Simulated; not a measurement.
# GdAg2: single-point calculation

The run: single-point calculation of GdAg2 (3 atoms in the cell). Method and program: DFT PBE, scalar-relativistic, plane waves, PAW, spin-polarised.

The structure was built on a prototype by a generator; it need not be a known phase. Figures and captions count atoms from 1; the log counts them from 0 in places.

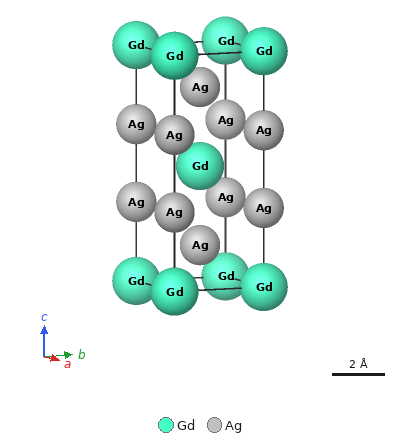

Fig. 1: The input geometry (spheres-only view of the cell 2 times as large as that of the calculation, set on its symmetry axes, seen slightly off an axis). An atom can appear more than once, as a periodic image.

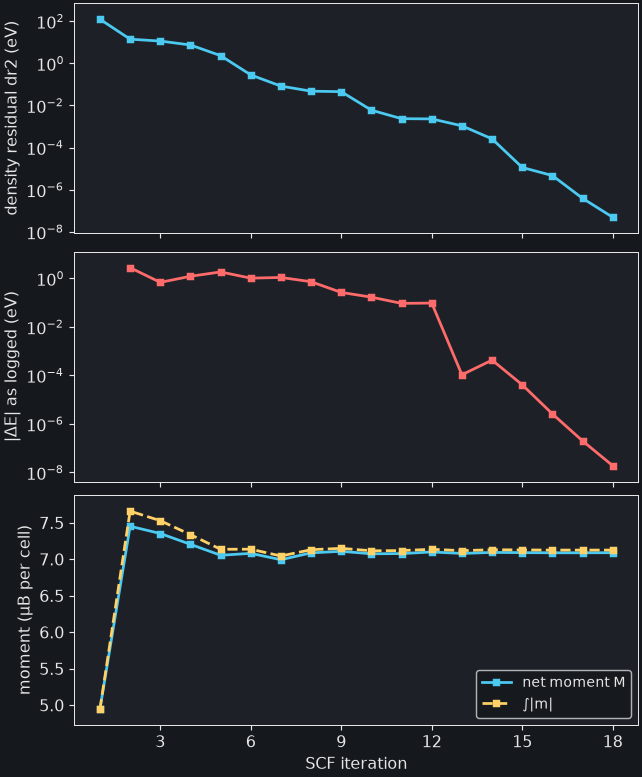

Fig. 2: Convergence of the self-consistent field: density residual dr2, size of the energy change and magnetic moment against the SCF iteration. The residual falls at every step. The net moment goes from 4.9 to 7.1 μB per cell.

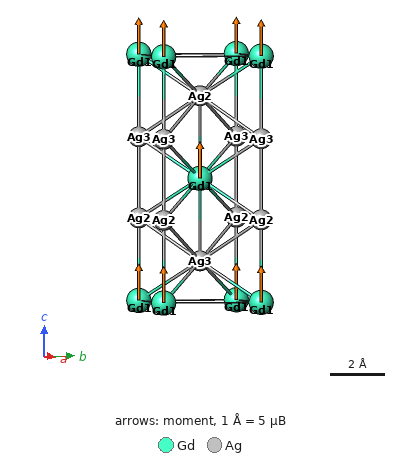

Fig. 3: Magnetic moments of the sites as orange arrows (ball-and-stick view of the cell 2 times as large as that of the calculation, set on its symmetry axes, seen at an oblique angle; atoms are numbered from 1 in the order of the input); small moments hardly show. The run is collinear, so the axis drawn is arbitrary. Site moments: Gd1 (6.97 μB). They are counted near the atoms and needn't add up to the moment of the cell.

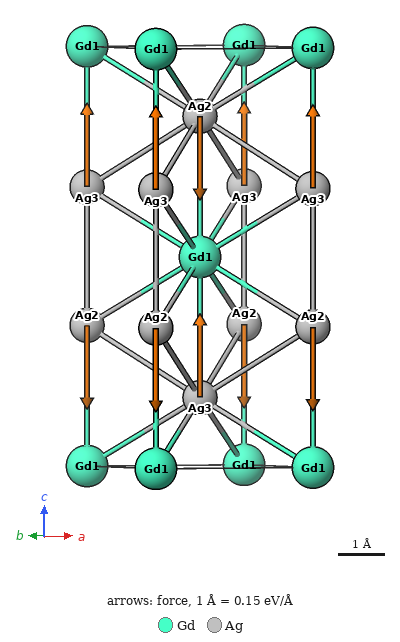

Fig. 4: Forces on the atoms as orange arrows (ball-and-stick view of the cell 2 times as large as that of the calculation, set on its symmetry axes, seen at an oblique angle; atoms are numbered from 1 in the order of the input). The largest act on Ag2, Ag3 (0.28 eV/Å). The geometry is not a stationary point of this energy.

The input that produced these results follows, with the program's output.

**The input**
```yaml
crystal:
  lattice:
    - [-1.89066737, 1.89066737, 4.62748857]
    - [1.89066737, -1.89066737, 4.62748857]
    - [1.89066737, 1.89066737, -4.62748857]
  atoms:
    - { symbol: Gd, position: [0.0, 0.0, 0.0], spin: 7.0 }
    - { symbol: Ag, position: [0.3353, 0.3353, 0.0] }
    - { symbol: Ag, position: [0.6647, 0.6647, 0.0] }
basis:
  ecutwfc: 420
kpoints:
  mp_grid: { grid: [6, 6, 6] }
hamiltonian:
  xc: pbe
scf:
  occupations: { method: gaussian, width: 0.1 }
  lower_state_search: "off"
output:
  forces: true
  stress: true
  eigenvalues: true
  populations: true
  hubbard: { sites: [{ species: Gd, l: f }] }
magnetization:
  spin_polarized: true
```

Command:
```bash
dft run input.yaml --threads 8 --pin off --max-ram 14336MiB --backend cpu --events-out ev --progress --plain --runs-dir out
```

**Log**
```
Gd: projections on atomic orbitals take those of the free atom [Kr 4d10] 4f7 5s2 5p6 5d1 6s2, of charge +0.00 (hamiltonian.pseudopotentials.projection_atoms); the dataset's partial waves leave at most 2.5e-4 of an orbital's norm unspanned inside its sphere
Engine: dft, aarch64-unknown-linux-gnu
Pseudopotentials: kind: paw
Pseudopotential: Gd, paw, valence charge 18, recommended cutoff 420 eV (normal), Gd.paw
Pseudopotential: Ag, paw, valence charge 19, recommended cutoff 420 eV (normal), Ag.paw
Functional definition: PBE
  parameter kappa = 0.804
  parameter beta = 0.06672455060314922
  exchange = pbe_x(kappa = kappa, mu = beta*pi^2/3)
  correlation = pbe_c(beta = beta)
Crystal: 3 atoms, lattice volume = 66.166 Å³
Basis set: ecut = 420 eV, 1267 PW (Γ), exchange–correlation on 72×72×72 points (8 copies of the dense FFT grid, shifted against one another)
Bands: 38, of which v1, the nominal top of the filled ones, is band 28 counted from 1 (27 counted from 0)
Symmetry: 16 space group operations
Space group: I4/mmm (ITA 139), of the structure as read, at distance tolerance 4.0e-5 Å
Magnetic group: BNS 139.531 (UNI 1191), of the structure as read, at distance tolerance 4.0e-5 Å
k-points: 30 of 216
Non-local potential: Gd, projectors of the file, l = 0: 3, l = 1: 2, l = 2: 2, l = 3: 3
Non-local potential: Ag, projectors of the file, l = 0: 3, l = 1: 2, l = 2: 2, l = 3: 1
PAW form: soft (Blöchl's): semilocal exchange-correlation on the pseudo side does not see the compensation charge
PAW one-centre angular grid: Gd, 590 points (default); XC on 64 Gauss nodes
PAW one-centre angular grid: Ag, 590 points (default); XC on 64 Gauss nodes
Initial density: superposition of atomic densities (chi_scale 0.1, normalization cell, long waves kept (reshape's long-wave potential 0.00 eV rms))
Starting moments: Σ|m| = 7 μB on 1 of 3 sites
Initial wavefunctions: pseudopotential atomic-orbital guess
Functional: x = pbe(κ = 0.804, μ = 0.2195149727645171), c = pbe(β = 0.06672455060314922)
SCF iter   1: F=—  HF=-24517.244260 eV  |F-HF|=—  |Δ(HF+E_count)|=         —  Δρ=2.00e-1 (↑2.00e-1 ↓1.85e-1)  dr2=1.24e2  dr2_m=2.80e0  M=4.947 μB ∫|m|=4.947 μB  β_m=0.06  ethr=3.10e-3  ⟨swp⟩=5.4  Hψ=7365  notcnv=0
Mixer restart at iter 1: flushing history
preconditioner: auto → Kerker (q_TF=auto, 2.653 Å⁻¹)  [metal: Δε(μ)=0.002 eV  Ē_g=8.158 eV  σ=0.100 eV  W_gap=0.01  n_scr=22 (ndim 8)  ℏωp=28.1 eV  f_vac=0.000  D(μ)=28.10/eV (n_scr^D=760)]
spin=Collinear: Kerker preconditioning applied to the charge; magnetization (m = ρ↑ − ρ↓) channel mixes plain (no charge-response kernel on spin).
SCF iter   2: F=—  HF=-24514.485171 eV  |F-HF|=—  |Δ(HF+E_count)|=    2.76e0  Δρ=2.03e-1 (↑1.68e-1 ↓2.03e-1)  dr2=1.40e1  dr2_m=1.86e1  M=7.454 μB ∫|m|=7.661 μB  β_m=0.18  ethr=3.10e-3  ⟨swp⟩=2.8  Hψ=4001  notcnv=0  defer=101
Mixer restart at iter 2: flushing history
SCF iter   3: F=—  HF=-24513.800826 eV  |F-HF|=—  |Δ(HF+E_count)|=   6.84e-1  Δρ=1.67e-1 (↑1.40e-1 ↓1.67e-1)  dr2=1.14e1  dr2_m=1.25e1  M=7.354 μB ∫|m|=7.530 μB  β_m=0.35  ethr=3.10e-3  ⟨swp⟩=2.0  Hψ=2997  notcnv=0  defer=92
Mixer restart at iter 3: flushing history
SCF iter   4: F=—  HF=-24512.582410 eV  |F-HF|=—  |Δ(HF+E_count)|=    1.22e0  Δρ=1.12e-1 (↑9.45e-2 ↓1.12e-1)  dr2=7.43e0  dr2_m=5.35e0  M=7.206 μB ∫|m|=7.339 μB  β_m=0.84  ethr=3.10e-3  ⟨swp⟩=2.0  Hψ=3949  notcnv=0  defer=92
Mixer restart at iter 4: flushing history
SCF iter   5: F=—  HF=-24510.738068 eV  |F-HF|=—  |Δ(HF+E_count)|=    1.84e0  Δρ=3.67e-2 (↑2.58e-2 ↓3.67e-2)  dr2=2.32e0  dr2_m=2.95e-1  M=7.056 μB ∫|m|=7.138 μB  β_m=1.00  ethr=3.10e-3  ⟨swp⟩=2.0  Hψ=4376  notcnv=0  defer=99
SCF iter   6: F=—  HF=-24511.755868 eV  |F-HF|=—  |Δ(HF+E_count)|=    1.02e0  Δρ=1.82e-2 (↑8.71e-3 ↓1.82e-2)  dr2=2.82e-1  dr2_m=4.22e-2  M=7.082 μB ∫|m|=7.139 μB  β_m=1.00  ethr=3.10e-3  ⟨swp⟩=2.1  Hψ=3712  notcnv=0  defer=99
SCF iter   7: F=—  HF=-24512.845760 eV  |F-HF|=—  |Δ(HF+E_count)|=    1.09e0  Δρ=6.26e-3 (↑6.26e-3 ↓5.78e-3)  dr2=8.28e-2  dr2_m=2.40e-3  M=6.995 μB ∫|m|=7.046 μB  β_m=0.30  ethr=5.04e-4  ⟨swp⟩=2.0  Hψ=4010  notcnv=0  defer=102
SCF iter   8: F=—  HF=-24513.573663 eV  |F-HF|=—  |Δ(HF+E_count)|=   7.28e-1  Δρ=7.98e-3 (↑3.97e-3 ↓7.98e-3)  dr2=4.76e-2  dr2_m=1.65e-2  M=7.089 μB ∫|m|=7.132 μB  β_m=1.00  ethr=1.48e-4  ⟨swp⟩=2.0  Hψ=4365  notcnv=0  defer=102
SCF iter   9: F=—  HF=-24513.836569 eV  |F-HF|=—  |Δ(HF+E_count)|=   2.63e-1  Δρ=4.45e-3 (↑2.85e-3 ↓4.45e-3)  dr2=4.52e-2  dr2_m=4.80e-4  M=7.110 μB ∫|m|=7.151 μB  β_m=1.00  ethr=8.50e-5  ⟨swp⟩=1.5  Hψ=3223  notcnv=0  defer=102
SCF iter  10: F=—  HF=-24514.004928 eV  |F-HF|=—  |Δ(HF+E_count)|=   1.68e-1  Δρ=2.38e-3 (↑1.88e-3 ↓2.38e-3)  dr2=5.96e-3  dr2_m=1.93e-3  M=7.076 μB ∫|m|=7.117 μB  β_m=0.30  ethr=8.08e-5  ⟨swp⟩=1.8  Hψ=3581  notcnv=0  defer=104
Mixer restart at iter 10: flushing history
spin-set hold released at iteration 10 (site moments contracting): the magnetisation degrees of freedom join the quasi-Newton model from the next iteration; the mixer history was flushed
SCF iter  11: F=—  HF=-24514.097963 eV  |F-HF|=—  |Δ(HF+E_count)|=   9.30e-2  Δρ=1.51e-3 (↑1.17e-3 ↓1.51e-3)  dr2=2.36e-3  dr2_m=7.70e-4  M=7.079 μB ∫|m|=7.120 μB  β_m=0.65  ethr=1.06e-5  ⟨swp⟩=2.0  Hψ=3503  notcnv=0  defer=104
SCF iter  12: F=—  HF=-24514.193889 eV  |F-HF|=—  |Δ(HF+E_count)|=   9.59e-2  Δρ=1.51e-3 (↑3.86e-4 ↓1.51e-3)  dr2=2.30e-3  dr2_m=2.38e-4  M=7.101 μB ∫|m|=7.138 μB  β_m=0.70  ethr=4.22e-6  ⟨swp⟩=2.0  Hψ=3663  notcnv=0  defer=104
SCF iter  13: F=—  HF=-24514.193995 eV  |F-HF|=—  |Δ(HF+E_count)|=   1.06e-4  Δρ=1.16e-3 (↑2.86e-4 ↓1.16e-3)  dr2=1.08e-3  dr2_m=1.41e-4  M=7.081 μB ∫|m|=7.119 μB  β_m=0.55  ethr=4.11e-6  ⟨swp⟩=2.0  Hψ=3593  notcnv=0  defer=104
SCF iter  14: F=—  HF=-24514.193568 eV  |F-HF|=—  |Δ(HF+E_count)|=   4.27e-4  Δρ=4.14e-4 (↑1.64e-4 ↓4.14e-4)  dr2=2.59e-4  dr2_m=1.15e-5  M=7.095 μB ∫|m|=7.132 μB  β_m=0.58  ethr=1.92e-6  ⟨swp⟩=2.0  Hψ=3542  notcnv=0  defer=104
SCF iter  15: F=—  HF=-24514.193527 eV  |F-HF|=—  |Δ(HF+E_count)|=   4.09e-5  Δρ=6.72e-5 (↑6.72e-5 ↓5.89e-5)  dr2=1.14e-5  dr2_m=8.14e-7  M=7.092 μB ∫|m|=7.129 μB  β_m=0.79  ethr=4.62e-7  ⟨swp⟩=1.2  Hψ=2426  notcnv=0  defer=104
SCF iter  16: F=—  HF=-24514.193525 eV  |F-HF|=—  |Δ(HF+E_count)|=   2.58e-6  Δρ=8.19e-5 (↑3.47e-5 ↓8.19e-5)  dr2=4.70e-6  dr2_m=8.45e-7  M=7.090 μB ∫|m|=7.127 μB  β_m=0.87  ethr=2.04e-8  ⟨swp⟩=2.0  Hψ=3380  notcnv=0  defer=104
SCF iter  17: F=—  HF=-24514.193524 eV  |F-HF|=—  |Δ(HF+E_count)|=   1.99e-7  Δρ=1.03e-5 (↑1.02e-5 ↓1.03e-5)  dr2=3.90e-7  dr2_m=4.63e-9  M=7.090 μB ∫|m|=7.127 μB  β_m=0.89  ethr=8.40e-9  ⟨swp⟩=2.1  Hψ=3388  notcnv=0  defer=104
SCF iter  18: F=-24514.193524 eV  HF=-24514.193524 eV  |F-HF|=2.26e-8  |Δ(HF+E_count)|=   1.89e-8  Δρ=5.80e-6 (↑2.46e-6 ↓5.80e-6)  dr2=4.93e-8  dr2_m=3.79e-9  M=7.091 μB ∫|m|=7.127 μB  ethr=1.79e-10  ⟨swp⟩=9.7  Hψ=10248  notcnv=0
SCF 1 converged in 18 iterations: F = -24514.193524 eV  dr2 = 4.93e-8
  greatest PAW one-centre occupation: 1.001 electrons in one spin orbital (limit 2), on the Ag atom at site 2 (counted from 0), in its partial waves of l = 0
SCF converged after 18 iterations
Magnetization: 7.0906 μB (31.5453 up, 24.4547 down)
Absolute magnetization: 7.1288 μB (∫|ρ↑−ρ↓|, with the PAW one-centre terms)
Spin contamination: 0.0159 ħ² per cell (⟨S²⟩ above its minimum at these occupations)
Per-site moments (μB) at R_I (Å): [(6.972745276187721, 1.269583641430816), (-0.003737547300189589, 1.2575431563403499), (-0.003737547300190127, 1.2575431563403499)]
Free energy (F): -24514.193524 eV
Harris-Foulkes:  -24514.193524 eV  (|F-HF|=2.26e-8)
Internal energy: -24514.184346 eV  (E = F + TS)
E sigma→0 (E₀):  -24514.188935 eV
Entropy (-TS):   -0.009178 eV (-3.059 meV/atom)
Fermi energy:    15.185837 eV
--- Per-component energies (eV) ---
  E_band       = -545.833672
  E_kinetic    = 1456.869260
  E_local      = -6841.867601  (includes V_loc(G=0)·N_el)
  E_nonlocal   = 446.882780
  E_hartree    = 3020.406279
  E_xc         = -603.906594
  E_vxc        = -723.871640  (∫ρ·V_xc dr)
  E_paw        = -14251.737867  (= ΣΔE_a)
  E_vpaw       = -924.667574  (= ΣTr[D̂ρ^β])
  E_aug_tail   = 0.000614  (compensation charges beyond the density's cutoff)
  E_ewald      = -7740.831217
  E_smearing   = -0.009178  (= −TS)
  E_closure    = 0.000000  (closes the sum)
  Σ components = -24514.193524   (vs F -24514.193524, Δ=0.00e0)
--- Forces (eV/Å), atoms counted from 1 ---
  atom   1  Gd    -0.00000000     0.00000000    -0.00000000
  atom   2  Ag     0.00000000    -0.00000000    -0.28200341
  atom   3  Ag     0.00000000    -0.00000000     0.28200341
  max |Σ_I F_I| component: 3.47e-17 eV/Å
--- Stress (GPa, compression-positive) ---
        1.682847       0.000000       0.000000
        0.000000       1.682847       0.000000
        0.000000       0.000000       1.099176
  P = ⅓ Tr σ = 1.4883 GPa (14.883 kbar)
--- Band table (eV; the first three rows and the last of 60) ---
  k-point 0 ↑: bands = ["-77.1834", "-77.1785", "-40.6681", "-40.6419", "-40.6419", "-40.6322", "-40.6215", "-40.6215", "-30.0953", "-7.5500", "-7.4201", "-7.4201", "8.5725", "9.6890", "10.0981", "10.2374", "10.2374", "10.2610", "10.2650", "10.3247", "10.3975", "10.4410", "10.4731", "10.4731", "10.5261", "10.5261", "10.5871", "10.8475", "10.8475", "11.2638", "13.9688", "15.7052", "16.7482", "16.7482", "17.9464", "19.1169", "22.9071", "23.9332"]
  k-point 1 ↑: bands = ["-77.1829", "-77.1789", "-40.6675", "-40.6431", "-40.6423", "-40.6277", "-40.6271", "-40.6214", "-30.0895", "-7.5369", "-7.4812", "-7.4757", "9.2235", "9.8589", "9.8843", "10.1035", "10.2288", "10.2598", "10.3302", "10.3753", "10.3834", "10.4141", "10.4249", "10.4723", "10.5686", "10.6581", "10.6754", "10.7340", "10.9567", "11.1627", "14.5825", "16.0648", "16.0820", "16.0830", "17.9009", "19.5175", "21.9563", "22.7190"]
  k-point 2 ↑: bands = ["-77.1819", "-77.1798", "-40.6649", "-40.6456", "-40.6404", "-40.6398", "-40.6215", "-40.6212", "-30.0782", "-7.5892", "-7.5845", "-7.5154", "9.5064", "9.7966", "10.0251", "10.1944", "10.2844", "10.3560", "10.3715", "10.4192", "10.4226", "10.4245", "10.4615", "10.4934", "10.5742", "10.6494", "10.7403", "10.9909", "11.2972", "12.0129", "14.5053", "14.6606", "16.1419", "16.9377", "17.3670", "18.2936", "22.1306", "22.9114"]
  k-point 29 ↓: bands = ["-77.1869", "-77.1844", "-40.6620", "-40.6530", "-40.6480", "-40.6480", "-40.6238", "-40.6238", "-27.0250", "-5.3592", "-5.1623", "-5.1623", "9.4629", "9.5304", "10.1739", "10.1739", "10.2245", "10.2675", "10.7558", "10.8960", "10.8960", "10.9382", "10.9979", "11.8870", "15.6089", "15.6125", "15.6125", "15.6177", "15.6674", "15.6674", "15.7468", "16.4815", "18.6764", "19.0823", "19.0823", "20.1213", "20.2207", "20.2207"]
--- Löwdin populations: 3 sites ---
  site symbol       q [e]    m [muB]
     0     Gd     18.2523     7.1188
     1     Ag     18.7197    -0.0183
     2     Ag     18.7197    -0.0183
  spilling = 0.005506 (of n_electrons = 56.000000)
--- Occupation matrices: 1 shell (Löwdin-built; ε = 2.00e-2, provisional) ---
  Gd0 f_4F: site group D4h (4/mmm)
  Gd0 f_4F up     Tr n = 6.9967  λ = 0.999 0.999 0.999 0.999 1.000 1.000 1.000  [7× z3 0.14 Eu(0.57)]
  Gd0 f_4F dn     Tr n = 0.1282  λ = 0.010 0.011 0.012 0.012 0.019 0.032 0.032  [7× z3 0.14 Eu(0.57)]
  Tr n, λ and their labels are of the run-group-symmetrised matrices; stabiliser: 16 of 32 elements of G0×{1,Θ} (closed), max defect 2.7e-15 at τ = 4.2e-3
```

**File populations.tsv**
```
# site	symbol	l	j	q_up	q_dn
# orbitals = lowdin
# n_electrons = 56.000000
# spilling = 0.005506
# projection_atom_Gd: [Kr 4d10] 4f7 5s2 5p6 5d1 6s2
0	Gd	0_5S	-	0.987321	0.989622
0	Gd	0_6S	-	0.412435	0.387341
0	Gd	1_5P	-	2.994766	2.989493
0	Gd	2_5D	-	1.294352	1.072098
0	Gd	3_4F	-	6.996682	0.128158
1	Ag	0_4S	-	0.991148	0.990872
1	Ag	0_5S	-	0.494581	0.511137
1	Ag	1_4P	-	2.995436	2.994770
1	Ag	2_4D	-	4.869512	4.872229
2	Ag	0_4S	-	0.991148	0.990872
2	Ag	0_5S	-	0.494581	0.511137
2	Ag	1_4P	-	2.995436	2.994770
2	Ag	2_4D	-	4.869512	4.872229
```

**Summary**

```csv
quantity,value
outcome,converged
space group (tolerance 0.01 Å),I4/mmm (139)
electrons treated,56
free energy,−24514.1935 eV
Fermi energy,15.186 eV
gap on the k-point mesh,none (metallic)
net moment of the cell,7.09 μB
integrated absolute moment,7.13 μB
pressure,1.49 GPa
largest force (length of the vector),0.282 eV/Å
hardware,"8 threads of Arm Neoverse V2, 24 GiB of memory available, shared host"
wall time,2.1 s (CPU time 14 s)
peak memory,0.51 GiB
```

The electronic state found may not be the lowest one.
